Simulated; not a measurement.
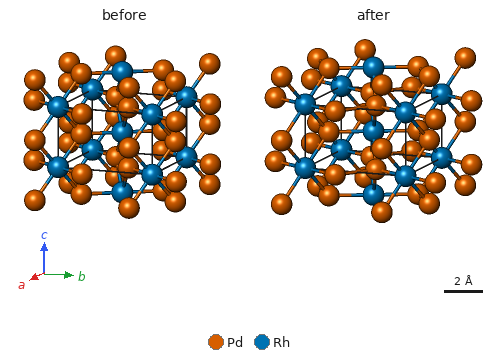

The structure of a crystal of Pd2Rh (a generated structure, set up in Pnnm) before (left) and after (right) a relaxation, at one scale.

A ball-and-stick model of the cell of the calculation, seen slightly off an axis.

The start is a swapped structure.

These are results of DFT, PAW plane waves, r2SCAN, spin-orbit, not measurements.

The input:
```yaml
crystal:
  lattice:
    - [4.991012, 0.0, 0.0]
    - [0.0, 5.454072, 0.0]
    - [0.0, 0.0, 3.307909]
  atoms:
    - { symbol: Pd, position: [0.25, 0.34489, 0.0], spin: 1, spin_axis: [0.0, 0.0, 1.0] }
    - { symbol: Pd, position: [0.75, 0.65511, 0.0], spin: -1, spin_axis: [0.0, 0.0, 1.0] }
    - { symbol: Pd, position: [0.75, 0.15511, 0.5], spin: 1, spin_axis: [0.0, 0.0, 1.0] }
    - { symbol: Pd, position: [0.25, 0.84489, 0.5], spin: -1, spin_axis: [0.0, 0.0, 1.0] }
    - { symbol: Rh, position: [0.0, 0.0, 0.0], spin: 1, spin_axis: [0.0, 0.0, 1.0] }
    - { symbol: Rh, position: [0.5, 0.5, 0.5], spin: -1, spin_axis: [0.0, 0.0, 1.0] }
  symmetry: { tolerance: 0.0003 }
kpoints:
  mp_grid: { grid: [4, 4, 5], shift: [0, 0, 0] }
magnetization:
  noncollinear: true
  spin_orbit: true
scf:
  occupations: { method: fermi_dirac, width: 0.0334 }
  lower_state_search: "off"
hamiltonian:
  pseudopotentials: { kind: paw_fr }
  xc: r2scan
basis:
  ecutwfc: 500
  fft_grid_basis: typed
relax:
  max_steps: 60
  cell: { p_target: 0.0 }
output:
  forces: true
  stress: true
  eigenvalues: true
  bader: true
  populations: true
  elf: true
  write_potential: true
  volumetric_format: npy
  dos:
    e_range: [-12, 8]
    de: 0.05
    projected: { site_lists: { Pd: [Pd], Rh: [Rh] } }
    method: { smearing: { sigma: 0.1, scheme: gaussian } }
  write_density: true
checkpoint:
  read: saved_state
```

Command:
```bash
dft run input.yaml --threads 2 --pin off --max-ram 3584MiB --backend cpu --events-out ev --progress --plain --runs-dir out
```

Q: Summarise the run.

A: The run was cut off at its time limit before the relaxation converged, so the last structure is only a point on the way. After 2 geometry steps the energy has fallen by 871 meV per atom. Largest force component: 3.4 eV/Å at the start, 0.51 eV/Å at the end. Pressure: 65.86 GPa at the start and 6.08 GPa at the end. The largest moves relative to the cell, 0.28 Å, are those of Pd1, Pd2, Pd3 and Pd4. Pd1 goes along [−2 1 0]. Rh stays in place. The volume changes by +18.8 %, with a 4.991 → 5.257 Å (+5.3 %), b 5.454 → 5.814 Å (+6.6 %), c 3.308 → 3.499 Å (+5.8 %). Some distances before and after: Pd1–Pd2 3.015 → 2.631 Å, Pd1–Rh6 2.238 → 2.454 Å, Pd1–Rh5 2.257 → 2.411 Å. Bond angles that change, for instance: Rh5–Pd2–Rh6 128.6° → 123.8°, Rh6–Pd2–Rh6 95.3° → 90.9°, Pd1–Rh6–Pd1 95.3° → 90.9°. The space group stays Pnnm (No. 58). The program noted that the starting moments weren't kept. The run took roughly 80 core-minutes on a shared host.

Limits of the set-up: the k-point mesh may be coarse for a cell with partly filled bands.
